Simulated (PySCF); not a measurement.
# Run report: GeF₄, excited-state calculation

The run: excited-state calculation of GeF₄ (tetrafluorogermane), SMILES [F][Ge]([F])([F])[F]. Method and program: TDDFT PBE0/def2-SVPD, vertical, gas phase, core orbitals frozen in the response (PySCF 2.14.0).

The geometry comes from this level: GFN2-xTB.

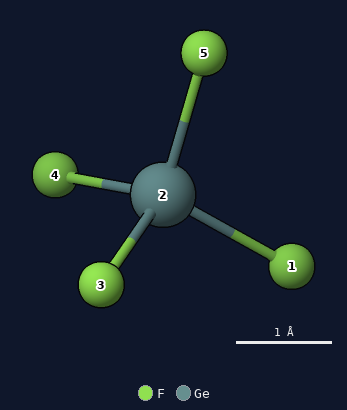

**Figure 1.** The structure as given in the input (ball-and-stick view, seen at a tilt; atoms are numbered from 1 in the order of the input). Sticks mark near contacts. Bond lengths as drawn: F–Ge 1.67 Å.

### The input
```
{"job": {"kind": "uv", "xc": "PBE0", "basis": "def2-SVPD", "nstates": 6, "ntriplets": 2}, "charge": 0, "multiplicity": 1}
F      1.313383     0.849011     0.595207
Ge     0.001741     0.000612    -0.003594
F      0.516204    -1.050496    -1.199151
F     -1.111444     1.072568    -0.644754
F     -0.711262    -0.868841     1.235106
```

The first line tells a small driver script what to run in PySCF; the rest is the geometry in Å.

Launched with:
```bash
OMP_NUM_THREADS=1 python <driver script> task.json out
```

### Log
```
coarse grid: 28616 points
cycle   1  E = -2475.1620647465  dE = -7.481e-02  |g| = 1.025e+00  |ddm| = 3.456e+00
cycle   2  E = -2474.9558207518  dE =  2.062e-01  |g| = 1.589e+00  |ddm| = 3.133e+00
cycle   3  E = -2475.3291987711  dE = -3.734e-01  |g| = 4.398e-02  |ddm| = 1.689e+00
cycle   4  E = -2475.3294507240  dE = -2.520e-04  |g| = 1.900e-02  |ddm| = 1.244e-01
cycle   5  E = -2475.3294889613  dE = -3.824e-05  |g| = 3.573e-03  |ddm| = 1.847e-02
cycle   6  E = -2475.3294904785  dE = -1.517e-06  |g| = 1.871e-04  |ddm| = 2.383e-03
final grid: 59456 points
cycle   7  E = -2475.3295707174  dE = -8.167e-08  |g| = 2.183e-04  |ddm| = 1.218e-03
cycle   8  E = -2475.3295707168  dE =  6.312e-10  |g| = 2.213e-04  |ddm| = 3.655e-04
cycle   9  E = -2475.3295707225  dE = -5.783e-09  |g| = 4.738e-05  |ddm| = 1.972e-04
cycle  10  E = -2475.3295707229  dE = -3.351e-10  |g| = 1.085e-05  |ddm| = 4.234e-05
```

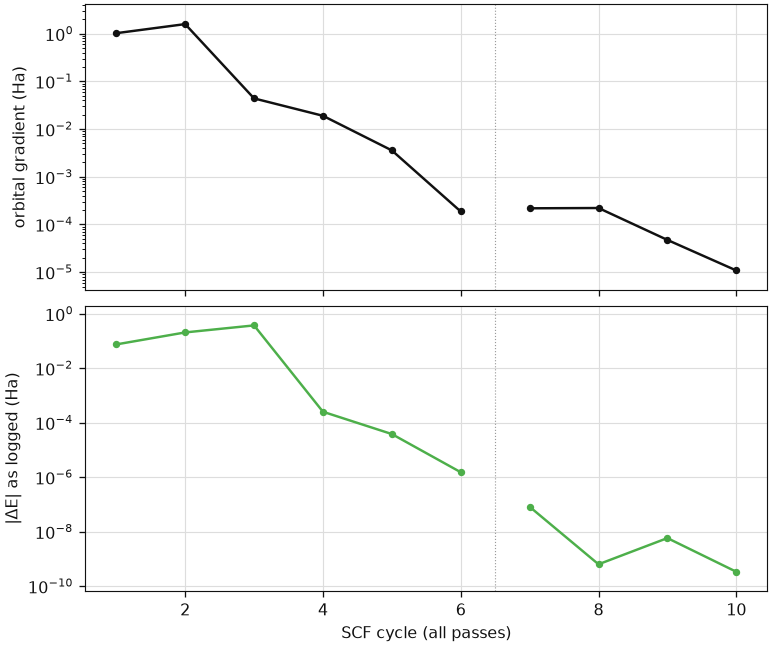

**Figure 2.** Convergence of the self-consistent field: orbital gradient and size of the energy change against the SCF cycle. The dotted line marks the change from a coarse to the final integration grid. The first 6 cycles use a coarse grid, the final grid takes over at cycle 7, and the field converges after 10 cycles in all.

```
converged SCF energy = -2475.3295707229

Static polarisability (au): isotropic 25.975, principal 25.969 25.977 25.979

Singlet excitations
state   eV       nm        f      main configurations
  1   9.2327    134.3   0.00000   H->L 0.90
  2   9.2331    134.3   0.00000   H-1->L 0.76, H-2->L 0.14
  3   9.2334    134.3   0.00000   H-2->L 0.83, H-1->L 0.14
  4   9.9100    125.1   0.00001   H-6->L 0.97
  5   9.9105    125.1   0.00001   H-7->L 0.97
  6   9.9620    124.5   0.14640   H-3->L 0.86

Triplet excitations (Tamm-Dancoff, eV): 8.7983 8.7986
```

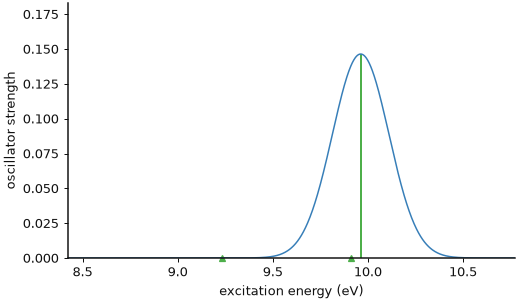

**Figure 3.** Computed excitations as sticks (degenerate states added up, dark ones marked on the axis), with a Gaussian envelope of 0.35 eV full width at half maximum, scaled to the tallest. Of the 6 states the lowest lies at 9.23 eV (f = 0.000); the strongest line is at 9.96 eV, or 124 nm (f = 0.146).

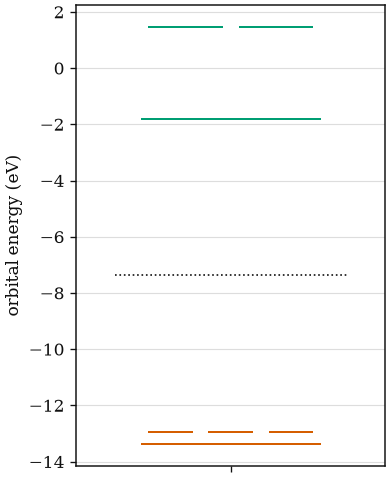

**Figure 4.** Orbital energies near the frontier; the dotted line parts filled from empty levels, and levels within 0.02 eV of each other stand side by side. Highest filled −12.93 eV, lowest empty −1.82 eV, 11.11 eV apart.

### Summary

| quantity | value |
| --- | --- |
| outcome | converged |
| total energy | −2475.329571 hartree |
| HOMO | −12.93 eV |
| LUMO | −1.82 eV |
| dipole moment | 0.00 D |
| mean polarisability | 25.98 a.u. |
| lowest singlet excitation | 9.23 eV |
| hardware | 1 CPU thread, shared host |
| wall time | 8.9 s |
| peak memory | 0.6 GiB |

### Notes

Spin–orbit coupling is left out, which matters for the heavy atoms.

Hardware: one thread of Arm Neoverse V2. The machine was shared with other jobs.
